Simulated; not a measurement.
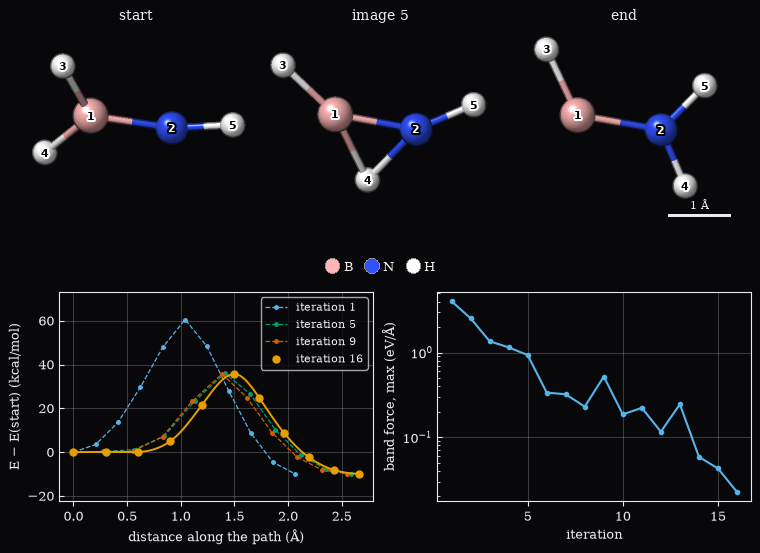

NEB run on BNH3 (multiplicity 2). Images are numbered from 0 (start) to 10 (end). The plot follows the band through its iterations. A ball-and-stick model, seen from a free direction.

Level of theory: UKS PBE0-D4/def2-TZVP.

Input
```yaml
crystal:
  periodic: [false, false, false]
  atoms:
    - { symbol: B, position_ang: [-0.309547, -0.370974, -0.091865] }
    - { symbol: "N", position_ang: [0.522008, 0.6629, -0.021302] }
    - { symbol: H, position_ang: [-0.362638, -1.138376, 0.842686] }
    - { symbol: H, position_ang: [-1.00154, -0.554222, -1.059247] }
    - { symbol: H, position_ang: [1.201517, 1.326872, 0.288227] }
magnetization:
  spin_polarized: true
  initial_magnetization: 1
basis:
  gaussian: { orbitals: def2-TZVP }
hamiltonian:
  xc: pbe0
  dispersion: d4
neb:
  order_check: false
  images: 9
  f_tol: 0.03
  max_iterations: 60
  final_atoms:
    - { symbol: B, position_ang: [-0.4118147, -0.78841056, 0.28720077] }
    - { symbol: "N", position_ang: [0.04810519, 0.31722566, -0.38575796] }
    - { symbol: H, position_ang: [-0.05352777, -1.13115582, 1.37480757] }
    - { symbol: H, position_ang: [-0.27592229, 0.57741654, -1.30284392] }
    - { symbol: H, position_ang: [0.74295957, 0.95112419, -0.01490746] }
  initial_path:
    images:
      - { positions_ang: [[-0.309547, -0.370974, -0.091865], [0.522008, 0.6629, -0.021302], [-0.362638, -1.138376, 0.842686], [-1.00154, -0.554222, -1.059247], [1.201517, 1.326872, 0.288227]] }
      - { positions_ang: [[-0.33995746, -0.39874846, -0.04314558], [0.51716327, 0.62532713, -0.11042391], [-0.33394514, -1.14373997, 0.88629291], [-0.91866847, -0.44180308, -1.0585966], [1.1252078, 1.28516438, 0.28437217]] }
      - { positions_ang: [[-0.37036792, -0.42652292, 0.00557385], [0.51231853, 0.58775425, -0.19954581], [-0.30525228, -1.14910394, 0.92989981], [-0.83579693, -0.32938415, -1.05794619], [1.04889859, 1.24345676, 0.28051735]] }
      - { positions_ang: [[-0.40077837, -0.45429738, 0.05429327], [0.5074738, 0.55018138, -0.28866772], [-0.27655941, -1.15446791, 0.97350672], [-0.7529254, -0.21696523, -1.05729579], [0.97258939, 1.20174914, 0.27666252]] }
      - { positions_ang: [[-0.43118883, -0.48207185, 0.10301269], [0.50262907, 0.5126085, -0.37778963], [-0.24786655, -1.15983188, 1.01711362], [-0.67005387, -0.10454631, -1.05664539], [0.89628019, 1.16004153, 0.2728077]] }
      - { positions_ang: [[-0.46159929, -0.50984631, 0.15173212], [0.49778433, 0.47503563, -0.46691153], [-0.21917369, -1.16519585, 1.06072053], [-0.58718234, 0.00787262, -1.05599499], [0.81997098, 1.11833391, 0.26895287]] }
      - { positions_ang: [[-0.45164237, -0.56555916, 0.17882585], [0.4078485, 0.44347363, -0.45068082], [-0.18604451, -1.15838784, 1.12353794], [-0.52493033, 0.1217814, -1.10536477], [0.8045687, 1.08489196, 0.21218081]] }
      - { positions_ang: [[-0.44168545, -0.62127201, 0.20591958], [0.31791268, 0.41191164, -0.43445011], [-0.15291532, -1.15157984, 1.18635535], [-0.46267832, 0.23569019, -1.15473456], [0.78916642, 1.05145002, 0.15540874]] }
      - { positions_ang: [[-0.43172854, -0.67698486, 0.23301331], [0.22797685, 0.38034965, -0.41821939], [-0.11978614, -1.14477183, 1.24917276], [-0.40042631, 0.34959897, -1.20410435], [0.77376413, 1.01800807, 0.09863667]] }
      - { positions_ang: [[-0.42177162, -0.73269771, 0.26010704], [0.13804102, 0.34878765, -0.40198868], [-0.08665695, -1.13796383, 1.31199017], [-0.3381743, 0.46350776, -1.25347413], [0.75836185, 0.98456613, 0.04186461]] }
      - { positions_ang: [[-0.4118147, -0.78841056, 0.28720077], [0.04810519, 0.31722566, -0.38575796], [-0.05352777, -1.13115582, 1.37480757], [-0.27592229, 0.57741654, -1.30284392], [0.74295957, 0.95112419, -0.01490746]] }
```

Run as
```bash
dft run input.yaml --threads 2 --pin off --max-ram 3072MiB --backend cpu --events-out ev --progress --plain --runs-dir out
```

**Judge this run.**

The result is final at these settings. The band converged in 16 iterations. The largest component of the band force went from 4 to 0.023 eV/Å. The climbing image converged on the top of the path. Its vibrational analysis gives one imaginary mode (1785i cm⁻¹), as a transition state must have. The first iteration put the highest image at 60.6 kcal/mol. Forward barrier 35.7 kcal/mol, backward barrier 45.5 kcal/mol, with image 5 at the top; the reaction energy is −9.8 kcal/mol.

Wall-clock times: PBE0-D4/def2-TZVP vibrational analysis, 16 s; PBE0-D4/def2-TZVP path search (5 atoms), 1.8 min. They ran on 2 threads of AMD EPYC 7R13 (Zen 3). Each time covers all that its run computed. The hosts were shared, and the program was a development build.
